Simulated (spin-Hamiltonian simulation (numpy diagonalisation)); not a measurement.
# EPR of a boron centre at 9.3 and 94 GHz

Powder spectra of a spin-1/2 centre with a boron nucleus, simulated with one spin Hamiltonian at two microwave frequencies and drawn against g in place of the field. Parameters: spin S = 1/2; g = 2.0218; A⊥(¹¹B) = 275 MHz and A∥(¹¹B) = 296 MHz; one neighbouring Si atom with an isotropic coupling of 22.5 MHz and a dipolar one of 1.10 MHz to ²⁹Si. The lines are 1.5 mT wide (peak to peak).

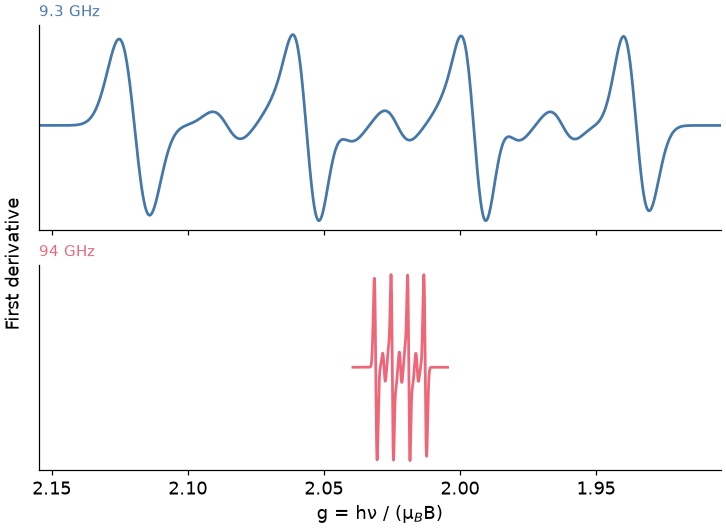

The hyperfine splitting by ¹¹B is about the same in field at each frequency, so on the g scale it shrinks as the frequency grows. A fifth of natural boron is ¹⁰B, whose spin of 3 adds seven lines of its own.
